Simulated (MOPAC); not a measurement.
C3H5F3: molecular dynamics

C3H5F3, computed with RM1, RHF, COSMO solvent (MOPAC 23.2.5).

The atoms were displaced at random from an optimised geometry.

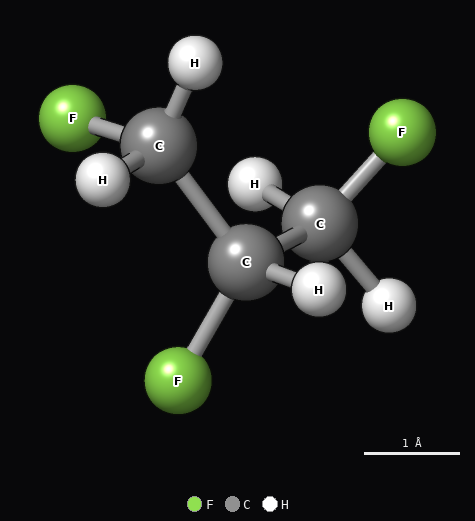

Figure 1. The starting structure (ball-and-stick view, seen at a tilt).

### Input (input.mop)
```
RM1 T-PRIORITY=0.5 DRC NSPA=252 CYCLES=44 RSOLV=1.0 EPS=80 AUX(PRECISION=6) T=10M THREADS=1
job C3H5F3

F     -1.662235 +1     1.059870 +1    -0.298184 +1
C     -1.141662 +1     0.058004 +1     0.353925 +1
C     -0.027662 +1    -0.647218 +1    -0.267820 +1
F      0.260897 +1    -1.892264 +1     0.433976 +1
C      1.173905 +1     0.375338 +1    -0.330899 +1
F      1.615224 +1     0.735554 +1     0.891867 +1
H     -2.106400 +1    -0.631934 +1     0.452873 +1
H     -0.879422 +1     0.567242 +1     1.463543 +1
H     -0.436080 +1    -0.981684 +1    -1.244163 +1
H      1.180532 +1     1.189898 +1    -0.985281 +1
H      1.964416 +1    -0.187797 +1    -0.703612 +1
```

Run on 1 thread of Arm Neoverse N1, 98 GiB of memory available, shared host.

Launch command:
```bash
mopac input.mop
```

### Log
```
MOPAC v23.2.5
RM1 CALCULATION RESULTS

 *  RM1        - The RM1 Hamiltonian to be used
 *  EPS=80     - USE COSMO IMPLICIT SOLVATION MODEL
 *  RSOLV=  1.000
 *  NSPA=  252
 *  DRC        - DYNAMIC REACTION COORDINATE CALCULATION
 *  THREADS=1  - MULTI-THREADING NOT USED
 *  CYCLES=    - DO A MAXIMUM OF 44 STEPS
 *  AUX        - OUTPUT AUXILIARY INFORMATION
 *  T-PRIOR    - TIME TAKES PRIORITY IN DRC
RM1 T-PRIORITY=0.5 DRC NSPA=252 CYCLES=44 RSOLV=1.0 EPS=80 AUX(PRECISION=6) T=10M THREADS=1
 job C3H5F3

   ATOM   CHEMICAL          X               Y               Z
  NUMBER   SYMBOL      (ANGSTROMS)     (ANGSTROMS)     (ANGSTROMS)

     1       F         -1.66223500  *   1.05987000  *  -0.29818400  *
     2       C         -1.14166200  *   0.05800400  *   0.35392500  *
     3       C         -0.02766200  *  -0.64721800  *  -0.26782000  *
     4       F          0.26089700  *  -1.89226400  *   0.43397600  *
     5       C          1.17390500  *   0.37533800  *  -0.33089900  *
     6       F          1.61522400  *   0.73555400  *   0.89186700  *
     7       H         -2.10640000  *  -0.63193400  *   0.45287300  *
     8       H         -0.87942200  *   0.56724200  *   1.46354300  *
     9       H         -0.43608000  *  -0.98168400  *  -1.24416300  *
    10       H          1.18053200  *   1.18989800  *  -0.98528100  *
    11       H          1.96441600  *  -0.18779700  *  -0.70361200  *

          CARTESIAN COORDINATES

    NO.       ATOM           X           Y           Z

     1         F         -1.6622      1.0599     -0.2982
     2         C         -1.1417      0.0580      0.3539
     3         C         -0.0277     -0.6472     -0.2678
     4         F          0.2609     -1.8923      0.4340
     5         C          1.1739      0.3753     -0.3309
     6         F          1.6152      0.7356      0.8919
     7         H         -2.1064     -0.6319      0.4529
     8         H         -0.8794      0.5672      1.4635
     9         H         -0.4361     -0.9817     -1.2442
    10         H          1.1805      1.1899     -0.9853
    11         H          1.9644     -0.1878     -0.7036

           Empirical Formula: C3 H5 F3  =    11 atoms

      MOLECULAR POINT GROUP   :   C1

      RHF CALCULATION, NO. OF DOUBLY OCCUPIED LEVELS = 19

 TIME PRIORITY, INTERVAL = 0.50 FEMTOSECONDS

 FEMTOSECONDS  POINT  POTENTIAL + KINETIC  =   TOTAL     ERROR    REF%   MOVEMENT
     0.000       1  -115.30572    0.00000  -115.30572   0.00000     1   %  0.0000
     0.500       5  -116.32338    1.01790  -115.30548   0.00024     2   %  0.0156
     1.000       5  -119.17424    3.87607  -115.29818   0.00754     3   %  0.0616
     1.500      12  -123.07793    7.78347  -115.29446   0.01126     4   %  0.1345
     2.000      15  -127.36141   12.05716  -115.30425   0.00148     5   %  0.2307
     2.500      19  -131.22117   15.91286  -115.30831  -0.00258     6   %  0.3445
     3.000      24  -134.05711   18.74838  -115.30873  -0.00299     7   %  0.4701
     3.500      28  -135.57420   20.26791  -115.30629  -0.00055     8   %  0.6011
     4.000      33  -135.78295   20.47945  -115.30350   0.00225     9   %  0.7314
     4.500      38  -135.11866   19.81481  -115.30385   0.00191    10   %  0.8550
     5.000      42  -134.31937   19.01247  -115.30690  -0.00114    11   %  0.9673
     5.500      46  -134.29649   18.98913  -115.30736  -0.00159    12   %  1.0648
     6.000      49  -135.64236   20.33232  -115.31004  -0.00427    13   %  1.1467
     6.500      52  -138.30048   22.99924  -115.30124   0.00454    14   %  1.2147
     7.000      56  -141.60583   26.30605  -115.29979   0.00601    15   %  1.2730
     7.500      60  -144.57078   29.26647  -115.30430   0.00150    16   %  1.3276
     8.000      65  -146.34496   31.04145  -115.30351   0.00230    17   %  1.3849
     8.500      70  -146.44980   31.14321  -115.30660  -0.00077    18   %  1.4499
     9.000      74  -144.80338   29.49539  -115.30799  -0.00215    19   %  1.5252
     9.500      78  -141.70798   26.40071  -115.30727  -0.00142    20   %  1.6099
    10.000      82  -137.72819   22.42035  -115.30784  -0.00199    21   %  1.7006
    10.500      85  -133.61990   18.31249  -115.30741  -0.00155    22   %  1.7931
    11.000      88  -130.16773   14.86057  -115.30717  -0.00130    23   %  1.8835
    11.500      91  -128.00057   12.69099  -115.30958  -0.00371    24   %  1.9686
    12.000      93  -127.39231   12.09142  -115.30089   0.00498    25   %  2.0465
    12.500      95  -128.20082   12.90680  -115.29402   0.01186    26   %  2.1166
    13.000      97  -129.92677   14.62586  -115.30091   0.00497    27   %  2.1792
    13.500     101  -131.89221   16.58739  -115.30482   0.00107    28   %  2.2352
    14.000     105  -133.42449   18.11763  -115.30686  -0.00097    29   %  2.2856
    14.500     109  -134.00219   18.69682  -115.30537   0.00053    30   %  2.3311
    15.000     114  -133.34309   18.03396  -115.30913  -0.00323    31   %  2.3714
    15.500     119  -131.49157   16.18724  -115.30433   0.00158    32   %  2.4046
    16.000     124  -128.92779   13.61784  -115.30995  -0.00403    33   %  2.4276
    16.500     128  -126.48927   11.18117  -115.30810  -0.00218    34   %  2.4365
    17.000     131  -125.14798    9.83896  -115.30902  -0.00309    35   %  2.4279
    17.500     134  -125.54018   10.23237  -115.30781  -0.00188    36   %  2.3998
    18.000     137  -127.61911   12.31523  -115.30387   0.00206    37   %  2.3523
    18.500     141  -130.68804   15.38217  -115.30588   0.00006    38   %  2.2876
    19.000     146  -133.73114   18.42498  -115.30616  -0.00021    39   %  2.2098
    19.500     151  -135.87268   20.57059  -115.30209   0.00386    40   %  2.1239
    20.000     156  -136.65786   21.35397  -115.30389   0.00207    41   %  2.0348
    20.500     161  -136.04324   20.73731  -115.30594   0.00003    42   %  1.9466
    21.000     165  -134.34650   19.04106  -115.30544   0.00053    43   %  1.8616
    21.500     169  -132.15582   16.85003  -115.30579   0.00019    44   %  1.7798

 *                    *
 * JOB ENDED NORMALLY *
 *                    *

 TOTAL JOB TIME:             4.37 SECONDS

 == MOPAC DONE ==
```

### Trajectory as extended XYZ (Å, eV, eV/Å), 17 of the 44 frames kept, from step=0 to step=43
```
11
Properties=species:S:1:pos:R:3 step=0 time_fs=0.0 energy=-5.00013
F    -1.6622    1.0599   -0.2982
C    -1.1417    0.0580    0.3539
C    -0.0277   -0.6472   -0.2678
F     0.2609   -1.8923    0.4340
C     1.1739    0.3753   -0.3309
F     1.6152    0.7356    0.8919
H    -2.1064   -0.6319    0.4529
H    -0.8794    0.5672    1.4635
H    -0.4361   -0.9817   -1.2442
H     1.1805    1.1899   -0.9853
H     1.9644   -0.1878   -0.7036
11
Properties=species:S:1:pos:R:3 step=3 time_fs=1.5 energy=-5.33716
F    -1.6628    1.0624   -0.3003
C    -1.1454    0.0564    0.3623
C    -0.0251   -0.6511   -0.2671
F     0.2605   -1.8887    0.4325
C     1.1740    0.3720   -0.3289
F     1.6147    0.7358    0.8923
H    -2.0828   -0.6253    0.4600
H    -0.8863    0.5432    1.4306
H    -0.4247   -0.9835   -1.2546
H     1.1632    1.2164   -1.0011
H     1.9954   -0.2110   -0.7228
11
Properties=species:S:1:pos:R:3 step=5 time_fs=2.5 energy=-5.69029
F    -1.6635    1.0654   -0.3028
C    -1.1497    0.0546    0.3717
C    -0.0222   -0.6557   -0.2664
F     0.2601   -1.8845    0.4307
C     1.1746    0.3681   -0.3271
F     1.6141    0.7362    0.8928
H    -2.0576   -0.6191    0.4689
H    -0.8938    0.5165    1.3956
H    -0.4109   -0.9852   -1.2659
H     1.1432    1.2411   -1.0151
H     2.0248   -0.2325   -0.7421
11
Properties=species:S:1:pos:R:3 step=8 time_fs=4.0 energy=-5.88811
F    -1.6649    1.0722   -0.3088
C    -1.1599    0.0506    0.3926
C    -0.0151   -0.6669   -0.2648
F     0.2591   -1.8738    0.4261
C     1.1779    0.3585   -0.3249
F     1.6126    0.7369    0.8939
H    -2.0088   -0.6131    0.4927
H    -0.9076    0.4605    1.3320
H    -0.3755   -0.9878   -1.2896
H     1.0958    1.2782   -1.0328
H     2.0727   -0.2657   -0.7784
11
Properties=species:S:1:pos:R:3 step=11 time_fs=5.5 energy=-5.82365
F    -1.6662    1.0810   -0.3167
C    -1.1736    0.0455    0.4157
C    -0.0054   -0.6825   -0.2631
F     0.2578   -1.8581    0.4194
C     1.1858    0.3449   -0.3254
F     1.6103    0.7379    0.8951
H    -1.9746   -0.6288    0.5304
H    -0.9103    0.4112    1.3101
H    -0.3225   -0.9877   -1.3141
H     1.0322    1.2889   -1.0286
H     2.0988   -0.2796   -0.8098
11
Properties=species:S:1:pos:R:3 step=13 time_fs=6.5 energy=-5.99728
F    -1.6667    1.0864   -0.3220
C    -1.1830    0.0423    0.4273
C     0.0011   -0.6930   -0.2624
F     0.2570   -1.8468    0.4146
C     1.1930    0.3351   -0.3274
F     1.6086    0.7384    0.8958
H    -1.9729   -0.6554    0.5590
H    -0.8996    0.3972    1.3413
H    -0.2839   -0.9855   -1.3256
H     0.9897    1.2748   -1.0109
H     2.0965   -0.2727   -0.8218
11
Properties=species:S:1:pos:R:3 step=16 time_fs=8.0 energy=-6.34612
F    -1.6668    1.0932   -0.3292
C    -1.1977    0.0382    0.4402
C     0.0105   -0.7074   -0.2624
F     0.2561   -1.8293    0.4073
C     1.2060    0.3195   -0.3323
F     1.6056    0.7391    0.8965
H    -1.9936   -0.7101    0.6054
H    -0.8719    0.3958    1.4330
H    -0.2239   -0.9798   -1.3361
H     0.9280    1.2284   -0.9671
H     2.0713   -0.2429   -0.8287
11
Properties=species:S:1:pos:R:3 step=19 time_fs=9.5 energy=-6.14504
F    -1.6657    1.0981   -0.3352
C    -1.2130    0.0356    0.4509
C     0.0187   -0.7178   -0.2643
F     0.2560   -1.8124    0.4008
C     1.2202    0.3027   -0.3375
F     1.6022    0.7394    0.8965
H    -2.0236   -0.7634    0.6521
H    -0.8460    0.4002    1.5303
H    -0.1657   -0.9727   -1.3406
H     0.8688    1.1652   -0.9129
H     2.0364   -0.1990   -0.8301
11
Properties=species:S:1:pos:R:3 step=22 time_fs=11.0 energy=-5.64461
F    -1.6632    1.1002   -0.3394
C    -1.2297    0.0342    0.4627
C     0.0248   -0.7209   -0.2694
F     0.2572   -1.7974    0.3960
C     1.2341    0.2841   -0.3398
F     1.5983    0.7392    0.8956
H    -2.0438   -0.7936    0.6948
H    -0.8369    0.3957    1.5903
H    -0.1138   -0.9664   -1.3446
H     0.8065    1.1074   -0.8629
H     2.0232   -0.1565   -0.8425
11
Properties=species:S:1:pos:R:3 step=24 time_fs=12.0 energy=-5.52425
F    -1.6606    1.0995   -0.3408
C    -1.2414    0.0342    0.4718
C     0.0271   -0.7169   -0.2751
F     0.2590   -1.7898    0.3947
C     1.2417    0.2710   -0.3380
F     1.5955    0.7386    0.8943
H    -2.0442   -0.7902    0.7163
H    -0.8469    0.3838    1.5908
H    -0.0878   -0.9642   -1.3501
H     0.7618    1.0864   -0.8418
H     2.0455   -0.1384   -0.8669
11
Properties=species:S:1:pos:R:3 step=27 time_fs=13.5 energy=-5.71939
F    -1.6571    1.0963   -0.3405
C    -1.2535    0.0351    0.4820
C     0.0276   -0.7065   -0.2832
F     0.2618   -1.7846    0.3953
C     1.2479    0.2572   -0.3329
F     1.5923    0.7374    0.8924
H    -2.0323   -0.7626    0.7299
H    -0.8736    0.3636    1.5507
H    -0.0721   -0.9642   -1.3602
H     0.7151    1.0831   -0.8333
H     2.0965   -0.1281   -0.9062
11
Properties=species:S:1:pos:R:3 step=30 time_fs=15.0 energy=-5.78230
F    -1.6525    1.0901   -0.3379
C    -1.2653    0.0376    0.4916
C     0.0262   -0.6895   -0.2936
F     0.2658   -1.7824    0.3981
C     1.2526    0.2436   -0.3255
F     1.5890    0.7354    0.8897
H    -2.0150   -0.7141    0.7331
H    -0.9154    0.3403    1.4749
H    -0.0725   -0.9662   -1.3739
H     0.6785    1.0929   -0.8366
H     2.1602   -0.1186   -0.9486
11
Properties=species:S:1:pos:R:3 step=32 time_fs=16.0 energy=-5.59084
F    -1.6489    1.0839   -0.3345
C    -1.2723    0.0406    0.4954
C     0.0241   -0.6750   -0.3014
F     0.2692   -1.7824    0.4012
C     1.2554    0.2354   -0.3207
F     1.5868    0.7334    0.8876
H    -2.0114   -0.6791    0.7291
H    -0.9449    0.3316    1.4229
H    -0.0848   -0.9676   -1.3830
H     0.6688    1.1010   -0.8430
H     2.1952   -0.1082   -0.9684
11
Properties=species:S:1:pos:R:3 step=35 time_fs=17.5 energy=-5.44394
F    -1.6437    1.0732   -0.3281
C    -1.2795    0.0461    0.4925
C     0.0201   -0.6544   -0.3116
F     0.2742   -1.7834    0.4062
C     1.2588    0.2272   -0.3164
F     1.5839    0.7300    0.8847
H    -2.0373   -0.6496    0.7166
H    -0.9669    0.3479    1.3997
H    -0.1189   -0.9673   -1.3900
H     0.6870    1.1055   -0.8531
H     2.2125   -0.0862   -0.9703
11
Properties=species:S:1:pos:R:3 step=38 time_fs=19.0 energy=-5.79913
F    -1.6392    1.0628   -0.3213
C    -1.2826    0.0512    0.4814
C     0.0156   -0.6389   -0.3185
F     0.2785   -1.7842    0.4104
C     1.2613    0.2241   -0.3162
F     1.5818    0.7264    0.8826
H    -2.0906   -0.6471    0.6992
H    -0.9624    0.3931    1.4409
H    -0.1631   -0.9629   -1.3873
H     0.7353    1.1003   -0.8618
H     2.1927   -0.0624   -0.9443
11
Properties=species:S:1:pos:R:3 step=40 time_fs=20.0 energy=-5.92605
F    -1.6364    1.0553   -0.3164
C    -1.2829    0.0543    0.4709
C     0.0118   -0.6303   -0.3214
F     0.2813   -1.7841    0.4130
C     1.2626    0.2244   -0.3182
F     1.5806    0.7235    0.8816
H    -2.1357   -0.6519    0.6820
H    -0.9524    0.4346    1.4872
H    -0.2016   -0.9568   -1.3798
H     0.7861    1.0937   -0.8691
H     2.1634   -0.0464   -0.9131
11
Properties=species:S:1:pos:R:3 step=43 time_fs=21.5 energy=-5.73082
F    -1.6330    1.0452   -0.3096
C    -1.2796    0.0562    0.4558
C     0.0045   -0.6226   -0.3218
F     0.2853   -1.7823    0.4158
C     1.2624    0.2291   -0.3235
F     1.5792    0.7186    0.8811
H    -2.1926   -0.6544    0.6459
H    -0.9404    0.4935    1.5441
H    -0.2691   -0.9427   -1.3608
H     0.8821    1.0890   -0.8881
H     2.1174   -0.0351   -0.8594
```

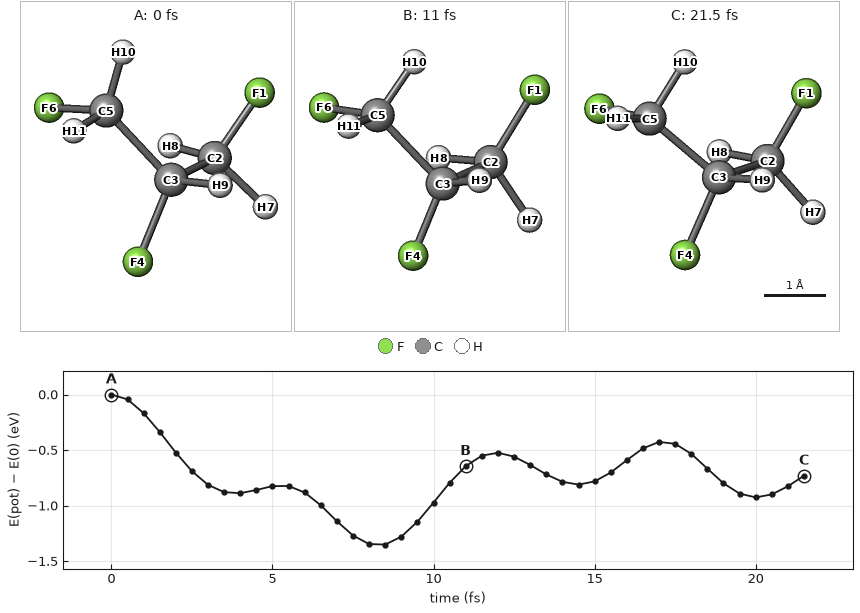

Figure 2. Frames of the molecular dynamics (ball-and-stick, seen at a tilt) above the curves, on which the letters mark them. The trajectory kept here has 44 frames over 21.5 fs. The potential energy ends 0.731 eV below its first value. After an unweighted best fit of the last frame on the first, the root-mean-square displacement is 0.17 Å, and H10 has moved furthest (0.29 Å).

### Results in brief

| quantity | value |
| --- | --- |
| outcome | finished |
| trajectory | 44 frames kept, 21.5 fs |
| basis functions (step not recorded) | 29 |
| wall time | 4.8 s |
| peak memory | 0.11 GiB |

### Notes

Settings noted for this run: eps; nspa; rsolv. MOPAC's energies along a path are heats of formation. So short a trajectory is not equilibrated.
